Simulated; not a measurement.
The U⁶²⁺ ion in the configuration [Ar] 3d10 4s2. Level of theory: scalar-relativistic Kohn-Sham, SCAN, spin-polarised, spherical densities, finite nucleus. Computed with the in-house radial solver.

Wanted: the number of electrons inside radius r (solid) and the radial density 4πr²ρ (dashed).

The count levels off at 30 electrons. Half of them lie within 0.108 bohr, 90 % within 0.223 bohr and 99 % within 0.382 bohr. The radial density has minima at 0.0176 and 0.0786 bohr, where the count stands at 1.9 and 11.0; these part the shells that the density resolves.

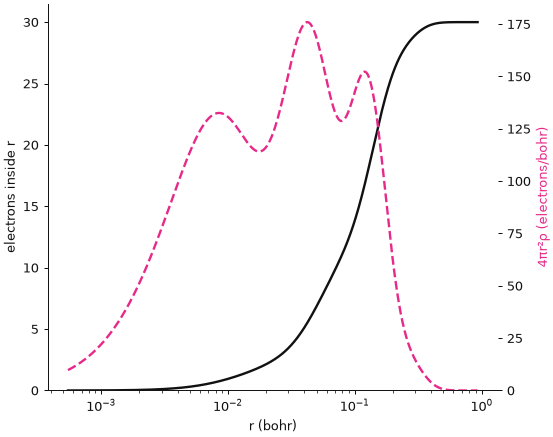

Timing: the run behind this took 1.4 s of wall time on one thread (processor not recorded).
